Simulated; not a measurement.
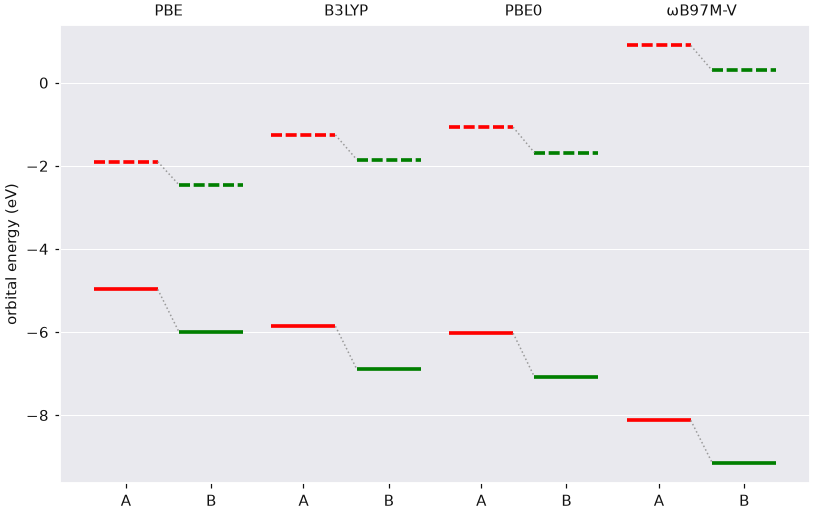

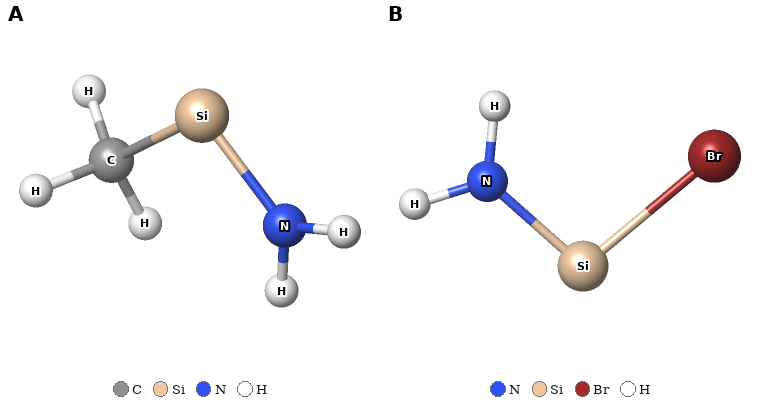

One change: A, CH₅NSi (SMILES C[Si]N), becomes B, SiNH₂Br (SMILES N[Si]Br). CH₃ on Si is replaced by Br. HOMO (solid) and LUMO (dashed) computed in def2-TZVPP at PBE0-D4/def2-TZVP geometries, both minima by their frequencies, gas phase. Empty levels above zero depend strongly on the basis.

What does the change do to HOMO and LUMO?

PBE: the HOMO falls by 1.03 eV, the LUMO falls by 0.56 eV, and the separation goes from 3.07 to 3.54 eV. B3LYP: the HOMO falls by 1.03 eV, the LUMO falls by 0.59 eV, and the separation goes from 4.60 to 5.04 eV. PBE0: the HOMO falls by 1.05 eV, the LUMO falls by 0.61 eV, and the separation goes from 4.96 to 5.39 eV. ωB97M-V: the HOMO falls by 1.02 eV, the LUMO falls by 0.60 eV, and the separation goes from 9.02 to 9.44 eV.

Do the functionals agree on the effect?

They agree on the direction for both levels; the HOMO shift lies between −1.05 and −1.02 eV and the LUMO shift between −0.61 and −0.56 eV, while the separations themselves differ by up to 5.9 eV between functionals.
